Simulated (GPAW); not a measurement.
# Polarising 1T-PbSeTe monolayer with a field along the normal

The dipole of the cell at several fields, atoms fixed. What does the strongest field give, and what length does the slope stand for?

**Method.** GPAW 26.7.0, plane waves (400 eV), PAW setups, PBE, 9×9 mesh, a dipole layer in the vacuum; geometry relaxed without an applied field with GPAW. The cell's area is 14.09 Å², and e/ε0 = 180.95 V Å.

What came out, but for one run:

```tsv
field (V/Å)	dipole (e Å)
−0.2	−0.1216
−0.1	−0.0742
−0.05	−0.0505
0.05	−0.0030
0.1	0.0207
0.2	0.0682
0.3	?
```

Q: What is the dipole at 0.3 V/Å?

**Working.** A line through the 6 points has the slope α = 0.475 e Å per V/Å and the intercept p₀ = −0.0267 e Å (r.m.s. residual 2.7e−05). At 0.3 V/Å it gives p = −0.0267 + 0.475 × 0.3 = 0.1156 e Å; the run gives 0.1158 e Å, so the response stays linear to 0.1 % of the induced part. Dividing by ε0 and the area: α/(ε0 A) = 0.475 × 180.95 / 14.09 = 6.09 Å, against 3.71 Å between the outer nuclei.

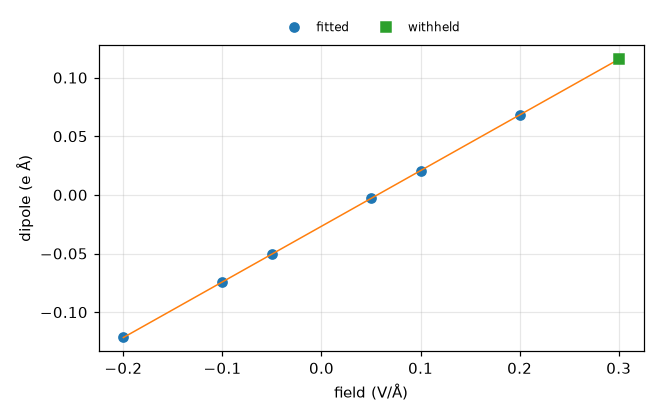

The line and the withheld run.

**Limits.** This is the electronic response alone; ions that move would add to it in polar layers. No run was spin-polarised, so magnetic states weren't tested. Spin-orbit coupling is left out, which matters for the heavier atoms here. Layers with unlike faces were relaxed with their cell in a fully periodic cell without the dipole layer, so their atoms felt a small spurious field.

Measured cost of this study's runs, whether or not they are used above (GPAW, PBE, TePbSe, 3 atoms, k-mesh 9×9), all on 1 thread of Arm Neoverse V1, shared host:

| run | cutoff | runs | wall time |
| --- | --- | --- | --- |
| relaxation | 600 eV | 1 | 14 min |
| whole script | 400 eV | 8 | 31 s to 1.8 min each |

[Logs are printed without paths, hosts, clocks, repeated set-up lines and the standing remarks that a program may print on its own settings, such as how far it seeks lower states.]
